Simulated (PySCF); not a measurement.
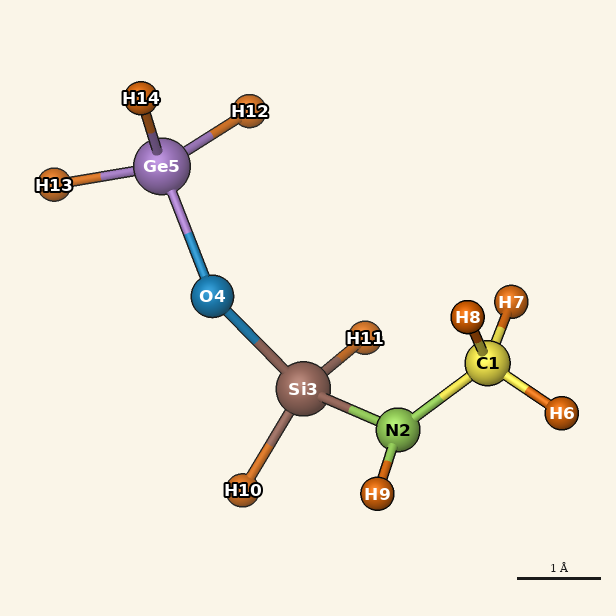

The geometry was computed by an optimisation with PBE0-D3(BJ)/def2-SVP. No frequency run is at hand to confirm it as a minimum.

Describe the coordination of atom 1.

Answer. C1 has 4 neighbours (N2 at 1.44, H6 at 1.10, H7 at 1.10, H8 at 1.11 Å); the arrangement is tetrahedral.

Describe the coordination of atom 3.

Answer. Si3 has 4 neighbours (N2 at 1.72, O4 at 1.66, H10 at 1.49, H11 at 1.50 Å); the arrangement is tetrahedral.

What is the geometry at O4?

Answer. O4 has 2 neighbours (Si3 at 1.66, Ge5 at 1.77 Å); the arrangement is bent.

What is the geometry at Ge5?

Answer. Ge5 has 4 neighbours (O4 at 1.77, H12 at 1.54, H13 at 1.54, H14 at 1.54 Å); the arrangement is tetrahedral.

What is the dihedral angle C1–N2–Si3–O4?

Answer. 72° in size, that is gauche.

Cost: the PBE0-D3(BJ)/def2-SVP geometry optimisation behind this (14 atoms in its input) took 3.7 min on one thread of Arm Neoverse V2, with a peak memory of 0.55 GiB. The host was shared, so the time is rough.
